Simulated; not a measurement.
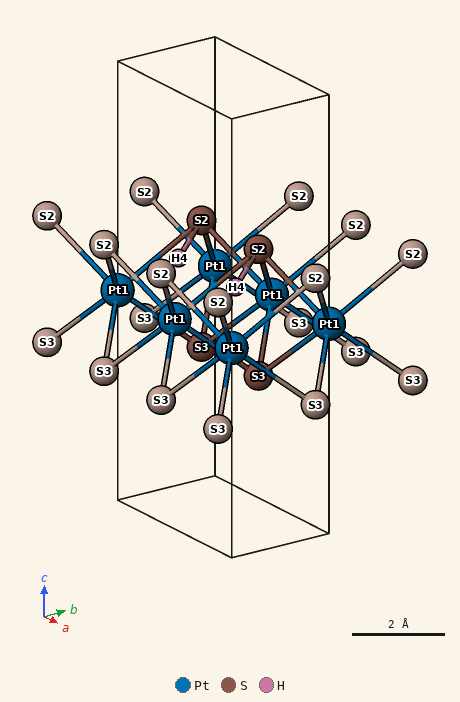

**Figure 1.** The structure as given in the input (ball-and-stick view of the 2 × 1 repeat of the cell, with the vacuum cut short, seen slightly off an axis; neighbours outside the cell are drawn fainter; atoms are numbered from 1 in the order of the input). An atom can appear more than once, as a periodic image.

# Run report: PtHS$_{2}$, geometry relaxation (part 1 of 2)

System: PtHS$_{2}$ (slab, 4 atoms in the cell).
Method: DFT, PBE, dispersion d3bj, plane waves, PAW, spin-polarised.

Some settings of this run were made unusual or wrong on purpose. The input holds or restrains some coordinates. Forces given for the steps count only the free coordinates. Figures and captions count atoms from 1; the log counts them from 0 in places.

Log:
```
The last accepted step is kept in [file] (removed where the run ends without a failure and the disk answers)
Engine: dft, x86_64-unknown-linux-gnu
Pseudopotentials: kind: paw
Pseudopotential: Pt, paw, valence charge 18, recommended cutoff 420 eV (normal), Pt.paw
Pseudopotential: S, paw, valence charge 6, recommended cutoff 420 eV (normal), S.paw
Pseudopotential: H, paw, valence charge 1, recommended cutoff 420 eV (normal), H.paw
Functional definition: PBE
  parameter kappa = 0.804
  parameter beta = 0.06672455060314922
  exchange = pbe_x(kappa = kappa, mu = beta*pi^2/3)
  correlation = pbe_c(beta = beta)
Crystal: 4 atoms, lattice volume = 186.623 Å³
Basis set: ecut = 420 eV, 3637 PW (Γ), exchange–correlation on 48×48×250 points (8 copies of the dense FFT grid, shifted against one another)
Bands: 20, of which v1, the nominal top of the filled ones, is band 16 counted from 1 (15 counted from 0)
Symmetry: 1 space group operations
k-points: 74 of 144 (time reversal used)
Non-local potential: Pt, projectors of the file, l = 0: 3, l = 1: 2, l = 2: 2, l = 3: 1
Non-local potential: S, projectors of the file, l = 0: 2, l = 1: 2, l = 2: 2
Non-local potential: H, projectors of the file, l = 0: 2, l = 1: 1
PAW form: soft (Blöchl's): semilocal exchange-correlation on the pseudo side does not see the compensation charge
PAW one-centre angular grid: Pt, 590 points (default); XC on 64 Gauss nodes
PAW one-centre angular grid: S, 110 points (default); XC on 64 Gauss nodes
PAW one-centre angular grid: H, 110 points (default); XC on 64 Gauss nodes
Initial density: superposition of atomic densities (neutral atoms: chi_scale 0, normalization atom)
Starting moments: Σ|m| = 1 μB on 1 of 4 sites
Initial wavefunctions: pseudopotential atomic-orbital guess
Functional: x = pbe(κ = 0.804, μ = 0.2195149727645171), c = pbe(β = 0.06672455060314922)
SCF iter   1: F=—  HF=-14342.231855 eV  |F-HF|=—  |Δ(HF+E_count)|=         —  Δρ=2.75e-2 (↑2.62e-2 ↓2.75e-2)  dr2=6.02e0  dr2_m=2.14e-1  M=0.137 μB ∫|m|=0.313 μB  β_m=0.30  ethr=3.10e-3  p=0.000 e·Å  D=8.13e-7 V/Å  ΔV_dip=-0.00 eV  dr2_dipole=3.84e-2  V_vac-E_F(+/−)=4.71/4.71 eV  ⟨swp⟩=9.7  Hψ=19599  notcnv=0
efield: sawtooth ramp at fractional position 0.7755 (placed from the atoms, in the widest stretch of the axis that holds none; the zero of the levels goes with the place), width 0.0400; the density the first Hamiltonian is built on has a dipole p = 0.000 e·Å; the dipole correction subtracts the counter field D = 8.13e-7 V/Å, which shifts the + side's vacuum level by -0.00 eV against the − side's; the planar-averaged density in the ramp window peaks in size at 9.6e-7 e/Å³
preconditioner: auto → LDOS  [metal: Δε(μ)=0.034 eV  Ē_g=9.256 eV  σ=0.100 eV  W_gap=0.19  n_scr=10 (ndim 8)  ℏωp=13.0 eV  f_vac=0.653  D(μ)=2.30/eV (n_scr^D=8)]
spin=Collinear: LDOS preconditioning applied to the charge; magnetization (m = ρ↑ − ρ↓) channel mixes plain (no charge-response kernel on spin).
SCF iter   2: F=—  HF=-14342.052371 eV  |F-HF|=—  |Δ(HF+E_count)|=   1.79e-1  Δρ=2.05e-2 (↑1.88e-2 ↓2.05e-2)  dr2=3.29e0  dr2_m=1.43e-1  M=0.098 μB ∫|m|=0.235 μB  β_m=0.30  ethr=3.10e-3  p=0.007 e·Å  D=7.26e-3 V/Å  ΔV_dip=-0.13 eV  dr2_dipole=1.24e-2  V_vac-E_F(+/−)=4.71/4.85 eV  ⟨swp⟩=2.6  Hψ=5863  notcnv=0  defer=24  κ⁻¹=1.0e0(r=1)
SCF iter   3: F=—  HF=-14341.727052 eV  |F-HF|=—  |Δ(HF+E_count)|=   3.25e-1  Δρ=9.80e-3 (↑9.80e-3 ↓8.49e-3)  dr2=2.57e-1  dr2_m=9.45e-2  M=0.072 μB ∫|m|=0.169 μB  β_m=0.30  ethr=3.10e-3  p=0.024 e·Å  D=2.32e-2 V/Å  ΔV_dip=-0.43 eV  dr2_dipole=5.32e-3  V_vac-E_F(+/−)=4.76/5.19 eV  ⟨swp⟩=2.2  Hψ=5283  notcnv=0  defer=24  κ⁻¹=4.1e-3(r=2)
SCF iter   4: F=—  HF=-14341.756723 eV  |F-HF|=—  |Δ(HF+E_count)|=   2.97e-2  Δρ=6.32e-3 (↑6.30e-3 ↓6.32e-3)  dr2=6.31e-2  dr2_m=5.75e-2  M=0.051 μB ∫|m|=0.135 μB  β_m=0.30  ethr=8.30e-4  p=0.022 e·Å  D=2.16e-2 V/Å  ΔV_dip=-0.40 eV  dr2_dipole=1.85e-3  V_vac-E_F(+/−)=4.87/5.27 eV  ⟨swp⟩=2.9  Hψ=6183  notcnv=0  defer=14  κ⁻¹=3.0e-3(r=3)
SCF iter   5: F=—  HF=-14341.794999 eV  |F-HF|=—  |Δ(HF+E_count)|=   3.83e-2  Δρ=4.73e-3 (↑4.73e-3 ↓4.72e-3)  dr2=1.39e-2  dr2_m=3.53e-2  M=0.038 μB ∫|m|=0.107 μB  β_m=0.30  ethr=2.03e-4  p=0.023 e·Å  D=2.19e-2 V/Å  ΔV_dip=-0.40 eV  dr2_dipole=1.53e-3  V_vac-E_F(+/−)=4.92/5.32 eV  ⟨swp⟩=2.3  Hψ=4909  notcnv=0  defer=14  κ⁻¹=1.2e-3(r=4)
SCF iter   6: F=—  HF=-14341.822260 eV  |F-HF|=—  |Δ(HF+E_count)|=   2.73e-2  Δρ=3.61e-3 (↑3.55e-3 ↓3.61e-3)  dr2=1.79e-3  dr2_m=2.16e-2  M=0.028 μB ∫|m|=0.086 μB  β_m=0.30  ethr=4.49e-5  p=0.021 e·Å  D=2.08e-2 V/Å  ΔV_dip=-0.38 eV  dr2_dipole=2.66e-4  V_vac-E_F(+/−)=4.95/5.33 eV  ⟨swp⟩=2.2  Hψ=5134  notcnv=0  defer=14  κ⁻¹=7.7e-5(r=5)
SCF iter   7: F=—  HF=-14341.837459 eV  |F-HF|=—  |Δ(HF+E_count)|=   1.52e-2  Δρ=2.82e-3 (↑2.72e-3 ↓2.82e-3)  dr2=1.49e-4  dr2_m=1.31e-2  M=0.021 μB ∫|m|=0.069 μB  β_m=0.35  ethr=5.78e-6  p=0.020 e·Å  D=1.98e-2 V/Å  ΔV_dip=-0.36 eV  dr2_dipole=1.72e-5  V_vac-E_F(+/−)=4.96/5.33 eV  ⟨swp⟩=2.3  Hψ=5106  notcnv=0  defer=14
Mixer restart at iter 7: flushing history
spin-set hold released at iteration 7 (site moments contracting): the magnetisation degrees of freedom join the quasi-Newton model from the next iteration; the mixer history was flushed
SCF iter   8: F=—  HF=-14341.847765 eV  |F-HF|=—  |Δ(HF+E_count)|=   1.03e-2  Δρ=2.12e-3 (↑2.01e-3 ↓2.12e-3)  dr2=1.04e-4  dr2_m=7.30e-3  M=0.014 μB ∫|m|=0.054 μB  β_m=0.65  ethr=4.79e-7  p=0.020 e·Å  D=1.97e-2 V/Å  ΔV_dip=-0.36 eV  dr2_dipole=1.17e-5  V_vac-E_F(+/−)=4.96/5.33 eV  ⟨swp⟩=3.3  Hψ=6416  notcnv=0  defer=14
density mixer auto → msr1: a metal under ldos (density of states about μ 1.14 of a free-electron gas's, 10 screened modes)
SCF iter   9: F=—  HF=-14341.860800 eV  |F-HF|=—  |Δ(HF+E_count)|=   1.30e-2  Δρ=1.62e-4 (↑1.62e-4 ↓1.47e-4)  dr2=6.28e-6  dr2_m=3.93e-5  M=-0.003 μB ∫|m|=0.008 μB  β_m=0.82  ethr=3.34e-7  p=0.020 e·Å  D=1.94e-2 V/Å  ΔV_dip=-0.36 eV  dr2_dipole=1.49e-8  V_vac-E_F(+/−)=4.97/5.33 eV  ⟨swp⟩=4.1  Hψ=8070  notcnv=0  defer=14
SCF iter  10: F=—  HF=-14341.860865 eV  |F-HF|=—  |Δ(HF+E_count)|=   6.52e-5  Δρ=5.62e-5 (↑4.87e-5 ↓5.62e-5)  dr2=2.84e-6  dr2_m=4.27e-6  M=-0.001 μB ∫|m|=0.003 μB  β_m=0.91  ethr=2.03e-8  p=0.020 e·Å  D=1.94e-2 V/Å  ΔV_dip=-0.36 eV  dr2_dipole=2.36e-8  V_vac-E_F(+/−)=4.97/5.32 eV  ⟨swp⟩=11.9  Hψ=17238  notcnv=0
SCF iter  11: F=—  HF=-14341.860872 eV  |F-HF|=—  |Δ(HF+E_count)|=   6.70e-6  Δρ=1.56e-5 (↑1.40e-5 ↓1.56e-5)  dr2=7.13e-7  dr2_m=2.29e-7  M=-0.000 μB ∫|m|=0.001 μB  β_m=0.86  ethr=9.17e-9  p=0.020 e·Å  D=1.94e-2 V/Å  ΔV_dip=-0.36 eV  dr2_dipole=1.94e-9  V_vac-E_F(+/−)=4.97/5.32 eV  ⟨swp⟩=6.6  Hψ=13117  notcnv=0
SCF iter  12: F=—  HF=-14341.860872 eV  |F-HF|=—  |Δ(HF+E_count)|=   3.87e-7  Δρ=6.03e-6 (↑5.75e-6 ↓6.03e-6)  dr2=9.45e-8  dr2_m=4.47e-8  M=-0.000 μB ∫|m|=0.001 μB  β_m=0.85  ethr=2.30e-9  p=0.020 e·Å  D=1.94e-2 V/Å  ΔV_dip=-0.35 eV  dr2_dipole=4.29e-10  V_vac-E_F(+/−)=4.97/5.32 eV  ⟨swp⟩=6.4  Hψ=10999  notcnv=0
SCF iter  13: F=—  HF=-14341.860873 eV  |F-HF|=—  |Δ(HF+E_count)|=   5.48e-8  Δρ=2.60e-6 (↑2.55e-6 ↓2.60e-6)  dr2=7.37e-9  dr2_m=9.66e-9  M=-0.000 μB ∫|m|=0.000 μB  β_m=0.90  ethr=3.05e-10  p=0.020 e·Å  D=1.94e-2 V/Å  ΔV_dip=-0.35 eV  dr2_dipole=7.51e-12  V_vac-E_F(+/−)=4.97/5.32 eV  ⟨swp⟩=4.3  Hψ=7969  notcnv=0
SCF iter  14: F=-14341.860873 eV  HF=-14341.860873 eV  |F-HF|=1.86e-9  |Δ(HF+E_count)|=   2.22e-8  Δρ=9.80e-7 (↑9.80e-7 ↓9.38e-7)  dr2=1.32e-9  dr2_m=1.29e-9  M=-0.000 μB ∫|m|=0.000 μB  ethr=2.38e-11  p=0.020 e·Å  D=1.94e-2 V/Å  ΔV_dip=-0.35 eV  dr2_dipole=2.53e-12  V_vac-E_F(+/−)=4.97/5.32 eV  ⟨swp⟩=3.1  Hψ=7012  notcnv=0
WARN: the starting moments were not kept: the SCF closed with an absolute magnetisation of 9.4e-5 μB, where they sum to 1 μB in size (1 site). That is at most 0.1 of that sum. Measured as dr2_m measures the in/out step, that magnetisation stands 1.3e-9 eV from none, at or under the dr2_threshold of 1.6e-5 eV: it is no larger than a step whose dr2_m would equal this threshold. The system may hold no moment; this SCF shows only that its start led to no more than that. To try another start: raise the starting moments (crystal.atoms[].spin, magnetization.per_species, magnetization.initial_magnetization, or on a non-collinear deck that types none of these the spinor_matrix: blocks that start its atoms; where the total moment is fixed, keep their sum and leave initial_magnetization as it is; typed ones take the place of any that the run laid by itself, positive ones on a crystal's lanthanoids without a Hubbard term where scf.initial_density.shell_occupations: [] is typed) or, if the notice of its spin-set hold's release reads "site moments contracting" or "site moments show no strong build", lengthen the hold (scf.mixing.spin_hold: { on: { confirm: 4 } }). Each may lead to a state that holds a moment. A second SCF, from the converged charge density, with the starting moments and any scf.initial_density.shell_occupations laid on it anew, would have followed, and was not run: the deck does not ask for one (magnetization.retry_lost_moments is false, the default). To let it run, set magnetization.retry_lost_moments: true and run the deck again, where that key's refused combinations let it; where memory then withholds it, that run's warning says so.
SCF 1 converged in 14 iterations: F = -14341.860873 eV  dr2 = 1.32e-9
  greatest PAW one-centre occupation: 1.000 electrons in one spin orbital (limit 2), on the Pt atom at site 0 (counted from 0), in its partial waves of l = 0
relax step   1: F+E_penalty+E_count = -14341.86087252 eV  Δ(F+E_penalty+E_count) = +0.000e0 eV  max|allowed force component| = 1.558e-1 eV/Å  Δτ_max = 0.0000 Å  (14 SCF iters, dr2 threshold 1.56e-5 eV, accepted)
Initial density: handed on by an earlier stage of this run
Starting moments: Σ|m| = 1 μB on 1 of 4 sites; this step starts from the density that it was given
Initial wavefunctions: those handed on with the density
iter 1 solved again at ethr=2.41e-6 eV; its pass at ethr=3.10e-3 eV (dr2=7.48e-4 eV) is discarded
SCF iter   1: F=—  HF=-14341.861933 eV  |F-HF|=—  |Δ(HF+E_count)|=         —  Δρ=1.14e-3 (↑7.19e-4 ↓1.14e-3)  dr2=7.89e-4  dr2_m=1.27e-3  M=0.005 μB ∫|m|=0.015 μB  β_m=0.30  ethr=2.41e-6  p=0.020 e·Å  D=1.94e-2 V/Å  ΔV_dip=-0.35 eV  dr2_dipole=6.39e-6  V_vac-E_F(+/−)=4.98/5.33 eV  ⟨swp⟩=2.0  Hψ=11470  notcnv=0  defer=12
efield: sawtooth ramp at fractional position 0.7755 (handed on by an earlier solve), width 0.0400; the density the first Hamiltonian is built on has a dipole p = 0.020 e·Å; the dipole correction subtracts the counter field D = 1.94e-2 V/Å, which shifts the + side's vacuum level by -0.35 eV against the − side's; the planar-averaged density in the ramp window peaks in size at 5.4e-7 e/Å³
preconditioner: auto → LDOS  [metal: Δε(μ)=0.061 eV  Ē_g=9.309 eV  σ=0.100 eV  W_gap=0.32  n_scr=10 (ndim 8)  ℏωp=13.0 eV  f_vac=0.655  D(μ)=2.26/eV (n_scr^D=8)]
spin=Collinear: LDOS preconditioning applied to the charge; magnetization (m = ρ↑ − ρ↓) channel mixes plain (no charge-response kernel on spin).
SCF iter   2: F=—  HF=-14341.863386 eV  |F-HF|=—  |Δ(HF+E_count)|=   1.45e-3  Δρ=8.26e-4 (↑5.33e-4 ↓8.26e-4)  dr2=3.14e-4  dr2_m=7.06e-4  M=0.004 μB ∫|m|=0.012 μB  β_m=0.64  ethr=2.41e-6  p=0.020 e·Å  D=1.94e-2 V/Å  ΔV_dip=-0.36 eV  dr2_dipole=4.11e-6  V_vac-E_F(+/−)=4.98/5.33 eV  ⟨swp⟩=2.2  Hψ=3924  notcnv=0  defer=12
density mixer auto → msr1: a metal under ldos (density of states about μ 1.15 of a free-electron gas's, 10 screened modes)
SCF iter   3: F=—  HF=-14341.865303 eV  |F-HF|=—  |Δ(HF+E_count)|=   1.92e-3  Δρ=1.02e-4 (↑9.22e-5 ↓1.02e-4)  dr2=4.25e-6  dr2_m=1.51e-5  M=0.002 μB ∫|m|=0.004 μB  β_m=0.69  ethr=1.01e-6  p=0.020 e·Å  D=1.96e-2 V/Å  ΔV_dip=-0.36 eV  dr2_dipole=2.12e-7  V_vac-E_F(+/−)=4.97/5.33 eV  ⟨swp⟩=2.4  Hψ=4730  notcnv=0  defer=12
iter 4 did not close the SCF: its close was put off for a magnetic moment that had not settled (scf_convergence_deferred on its scf_iter line)
SCF iter   4: F=-14341.865347 eV  HF=-14341.865346 eV  |F-HF|=1.35e-6  |Δ(HF+E_count)|=   4.35e-5  Δρ=2.67e-5 (↑2.67e-5 ↓2.14e-5)  dr2=8.17e-7  dr2_m=8.58e-7  M=0.001 μB ∫|m|=0.001 μB  β_m=0.75  ethr=4.90e-9  p=0.020 e·Å  D=1.96e-2 V/Å  ΔV_dip=-0.36 eV  dr2_dipole=1.06e-8  V_vac-E_F(+/−)=4.97/5.33 eV  ⟨swp⟩=11.5  Hψ=17479  notcnv=0
iter 5 did not close the SCF: its close was put off for a magnetic moment that had not settled (scf_convergence_deferred on its scf_iter line)
SCF iter   5: F=-14341.865348 eV  HF=-14341.865348 eV  |F-HF|=1.58e-7  |Δ(HF+E_count)|=   2.08e-6  Δρ=9.77e-6 (↑9.50e-6 ↓9.77e-6)  dr2=1.22e-7  dr2_m=1.38e-7  M=0.001 μB ∫|m|=0.001 μB  β_m=0.80  ethr=2.64e-9  p=0.020 e·Å  D=1.96e-2 V/Å  ΔV_dip=-0.36 eV  dr2_dipole=2.40e-9  V_vac-E_F(+/−)=4.97/5.33 eV  ⟨swp⟩=4.1  Hψ=12903  notcnv=0
iter 6 did not close the SCF: its close was put off for a magnetic moment that had not settled (scf_convergence_deferred on its scf_iter line)
SCF iter   6: F=-14341.865348 eV  HF=-14341.865348 eV  |F-HF|=8.91e-9  |Δ(HF+E_count)|=   2.72e-7  Δρ=3.71e-6 (↑3.71e-6 ↓3.31e-6)  dr2=1.92e-8  dr2_m=1.85e-8  M=0.000 μB ∫|m|=0.000 μB  β_m=0.85  ethr=3.93e-10  p=0.020 e·Å  D=1.96e-2 V/Å  ΔV_dip=-0.36 eV  dr2_dipole=2.14e-11  V_vac-E_F(+/−)=4.97/5.33 eV  ⟨swp⟩=2.8  Hψ=11687  notcnv=0
iter 7 did not close the SCF: its close was put off for a magnetic moment that had not settled (scf_convergence_deferred on its scf_iter line)
SCF iter   7: F=-14341.865348 eV  HF=-14341.865348 eV  |F-HF|=1.40e-9  |Δ(HF+E_count)|=   2.50e-8  Δρ=1.40e-6 (↑1.17e-6 ↓1.40e-6)  dr2=3.88e-9  dr2_m=2.18e-9  M=0.000 μB ∫|m|=0.000 μB  β_m=0.85  ethr=6.21e-11  p=0.020 e·Å  D=1.96e-2 V/Å  ΔV_dip=-0.36 eV  dr2_dipole=1.20e-12  V_vac-E_F(+/−)=4.97/5.33 eV  ⟨swp⟩=1.4  Hψ=9291  notcnv=0
SCF iter   8: F=-14341.865348 eV  HF=-14341.865348 eV  |F-HF|=2.76e-10  |Δ(HF+E_count)|=   4.01e-9  Δρ=4.26e-7 (↑4.26e-7 ↓4.05e-7)  dr2=4.04e-10  dr2_m=2.27e-10  M=0.000 μB ∫|m|=0.000 μB  ethr=1.25e-11  p=0.020 e·Å  D=1.96e-2 V/Å  ΔV_dip=-0.36 eV  dr2_dipole=2.41e-12  V_vac-E_F(+/−)=4.97/5.33 eV  ⟨swp⟩=1.1  Hψ=9380  notcnv=0
the starting moments were not kept: the SCF closed with an absolute magnetisation of 3.1e-5 μB, where they sum to 1 μB in size (1 site). That is at most 0.1 of that sum. Measured as dr2_m measures the in/out step, that magnetisation stands 1.3e-10 eV from none, at or under the dr2_threshold of 1.5e-6 eV: it is no larger than a step whose dr2_m would equal this threshold.
SCF 2 converged in 8 iterations: F = -14341.865348 eV  dr2 = 4.04e-10
relax step   2: F+E_penalty+E_count = -14341.86534847 eV  Δ(F+E_penalty+E_count) = -4.476e-3 eV  max|allowed force component| = 1.521e-1 eV/Å  Δτ_max = 0.0291 Å  (8 SCF iters, dr2 threshold 1.52e-6 eV, accepted)
[... from here on the SCF iterations and repeated set-up lines of each step are left out, up to the last step ...]
SCF 3 converged in 11 iterations: F = -14341.900154 eV  dr2 = 8.87e-10
relax step   3: F+E_penalty+E_count = -14341.90015427 eV  Δ(F+E_penalty+E_count) = -3.481e-2 eV  max|allowed force component| = 2.427e-1 eV/Å  Δτ_max = 0.1950 Å  (11 SCF iters, dr2 threshold 1.45e-6 eV, accepted)
SCF 4 converged in 9 iterations: F = -14341.967615 eV  dr2 = 1.30e-8
relax step   4: F+E_penalty+E_count = -14341.96761477 eV  Δ(F+E_penalty+E_count) = -6.746e-2 eV  max|allowed force component| = 4.453e-1 eV/Å  Δτ_max = 0.1950 Å  (9 SCF iters, dr2 threshold 5.61e-5 eV, accepted)
SCF 5 converged in 10 iterations: F = -14342.070552 eV  dr2 = 1.85e-8
```

Time and hardware: the run behind this (4 atoms in its input) needed 3.1 min (wall time) on one thread of AMD EPYC 9R45 (Zen 5), with a peak memory of 0.81 GiB. Launch command: `dft run input.yaml --threads 1 --pin off --max-ram 3072MiB --backend cpu --events-out ev --progress --plain --runs-dir out`. The host was shared, and the program was a development build.
